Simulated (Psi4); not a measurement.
# MP2/heavy-aug-cc-pVDZ (density fitting, density fitting for correlation, sweep point 3) run of C2H2F2 (vinylidene fluoride)

Aim: the energy change on altering one bond length of C2H2F2 (vinylidene fluoride) at MP2/heavy-aug-cc-pVDZ (density fitting, density fitting for correlation, sweep point 3), from 2 runs. 

The calculation is run with Psi4 1.11.

## Step 1: The molecule

The species is C2H2F2 (6 atoms), meant as a singlet with charge 0. As SMILES, `C=C(F)F`. The coordinates come from a PBE0-D4/def2-TZVP relaxation.

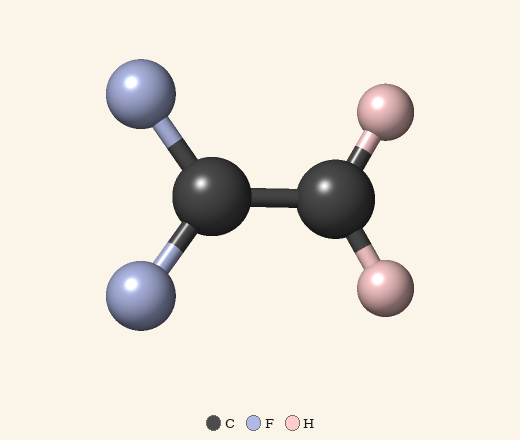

Viewed from a chosen angle; carbon dark grey, fluorine light blue, hydrogen pink.

## Step 2: A single-point energy at MP2/heavy-aug-cc-pVDZ (density fitting, density fitting for correlation, sweep point 3)

Contents of c2h2f2.inp:

```
memory 1.6 GB

molecule molecule1 {
  C     -0.115900     0.471000    -0.544400
  C      0.105000    -0.394600     0.420100
  F     -0.454900    -0.363600     1.607600
  F      0.919200    -1.422100     0.343000
  H      0.394200     0.360600    -1.488400
  H     -0.805600     1.284800    -0.384200
  symmetry c1
}

set basis heavy-aug-cc-pVDZ
set puream true
set scf_type df
set num_frozen_docc 4

energy('mp2')
```

On the command line:

```console
$ psi4 -i c2h2f2.inp -o c2h2f2.out -n 1
```

c2h2f2.out:

```text
[...]
  Running in c1 symmetry.
[...]
  Nuclear repulsion =  118.253191627133290
[...]
  Multiplicity = 1
[...]
  Nalpha       = 16
  Nbeta        = 16
[...]
    Number of basis functions: 102
[...]
   @DF-RHF iter   1:  -275.67462770299545   -5.65577e-01   4.45520e-03 ADIIS/DIIS
[...]
   @DF-RHF iter  11:  -275.77564700335790   -3.53566e-11   7.52890e-09 DIIS
[...]
    Orbital Energies [Eh]
    ---------------------
    Doubly Occupied:
       1A    -26.361016     2A    -26.360995     3A    -11.437539
       4A    -11.252199     5A     -1.716507     6A     -1.649288
       7A     -1.076774     8A     -0.893563     9A     -0.810291
      10A     -0.767778    11A     -0.755513    12A     -0.692309
      13A     -0.670150    14A     -0.639405    15A     -0.598231
      16A     -0.393552
[...]
  @DF-RHF Final Energy:  -275.77564700335790
   => Energetics <=
    Nuclear Repulsion Energy =            118.2531916271332904
    One-Electron Energy =                -615.9074526635754410
    Two-Electron Energy =                 221.8786140330842898
    Total Energy =                       -275.7756470033579035
[...]
 Multipole Moments:
 ------------------------------------------------------------------------------------
     Multipole            Electronic (a.u.)      Nuclear  (a.u.)        Total (a.u.)
 ------------------------------------------------------------------------------------
 L = 1.  Multiply by 2.5417464519 to convert [e a0] to [Debye]
 Dipole X            :          0.7233813           -0.8221528           -0.0987715
 Dipole Y            :         -2.8343542            3.2212958            0.3869416
 Dipole Z            :          3.1582321           -3.5894198           -0.4311876
 Magnitude           :                                                    0.5877094
[...]
```

It took 2.1 s on 1 thread of Intel Xeon 6975P-C (Granite Rapids), shared host; peak memory 0.23 GiB.

## Step 3: The distorted shape, same level

Contents of c2h2f2.dat:

```
memory 1600 MB

molecule mol {
  C     -0.292623     1.163493    -1.316014
  C      0.105000    -0.394600     0.420100
  F     -0.454900    -0.363600     1.607600
  F      0.919200    -1.422100     0.343000
  H      0.217477     1.053093    -2.260014
  H     -0.982323     1.977293    -1.155814
  symmetry c1
}

set basis heavy-aug-cc-pVDZ
set puream true
set scf_type df
set num_frozen_docc 4

e_tot, wfn = energy('mp2', return_wfn=True)
```

On the command line:

```console
$ psi4 -n 1 c2h2f2.dat c2h2f2.out
```

c2h2f2.out:

```text
[...]
  Running in c1 symmetry.
[...]
  Nuclear repulsion =  101.980824269287567
[...]
  Multiplicity = 1
[...]
  Nalpha       = 16
  Nbeta        = 16
[...]
    Number of basis functions: 102
[...]
   @DF-RHF iter   1:  -275.13778470485988   -8.73641e-01   6.84921e-03 ADIIS/DIIS
[...]
   @DF-RHF iter  18:  -275.49476264910896   -2.80068e-10   4.17954e-09 DIIS
[...]
    Orbital Energies [Eh]
    ---------------------
    Doubly Occupied:
       1A    -26.427217     2A    -26.427190     3A    -11.537367
       4A    -11.279640     5A     -1.777028     6A     -1.707934
       7A     -0.996015     8A     -0.865095     9A     -0.859509
      10A     -0.820384    11A     -0.806329    12A     -0.733811
      13A     -0.724089    14A     -0.580345    15A     -0.521019
      16A     -0.295669
[...]
  @DF-RHF Final Energy:  -275.49476264910896
   => Energetics <=
    Nuclear Repulsion Energy =            101.9808242692875666
    One-Electron Energy =                -582.2338913846459718
    Two-Electron Energy =                 204.7583044662494558
    Total Energy =                       -275.4947626491089636
[...]
 Multipole Moments:
 ------------------------------------------------------------------------------------
     Multipole            Electronic (a.u.)      Nuclear  (a.u.)        Total (a.u.)
 ------------------------------------------------------------------------------------
 L = 1.  Multiply by 2.5417464519 to convert [e a0] to [Debye]
 Dipole X            :          1.2440315           -1.1539530            0.0900785
 Dipole Y            :         -4.8750495            4.5214624           -0.3535870
 Dipole Z            :          5.4319861           -5.0381373            0.3938488
 Magnitude           :                                                    0.5368937
[...]
```

Wall time 2 s (1 thread of Intel Xeon 6975P-C (Granite Rapids), shared host); peak memory 0.23 GiB.

## Step 4: What came out

Level: MP2/heavy-aug-cc-pVDZ (density fitting, density fitting for correlation, sweep point 3), 4 core orbitals frozen.

| quantity | value |
| --- | --- |
| first shape: total energy | -276.44717 Eh |
| first shape: HOMO energy (Hartree–Fock orbitals) | -10.71 eV |
| first shape: LUMO energy (Hartree–Fock orbitals) | 1.72 eV |
| first shape: HOMO–LUMO gap (Hartree–Fock orbitals) | 12.43 eV |
| first shape: correlation energy (4 core orbitals frozen) | -671.5 mEh |
| distorted shape: total energy | -276.15798 Eh |
| distorted shape: HOMO energy (Hartree–Fock orbitals) | -8.05 eV |
| distorted shape: LUMO energy (Hartree–Fock orbitals) | 1.23 eV |
| distorted shape: HOMO–LUMO gap (Hartree–Fock orbitals) | 9.28 eV |
| distorted shape: correlation energy (4 core orbitals frozen) | -663.2 mEh |
| energy change with the C1–C2 bond stretched from 1.315 to 2.366 Å | 7.869 eV |

**Reading.** One bond (distorted shape) is far stretched, which a spin-restricted single reference describes badly; perturbation theory on it can break down and give far too much correlation. With the C1–C2 bond stretched from 1.315 to 2.366 Å the energy rises by 7.87 eV (181 kcal/mol). The first shape isn't relaxed at this level, so the change isn't measured from a minimum. A restricted reference can't describe the breaking bond well at this length.
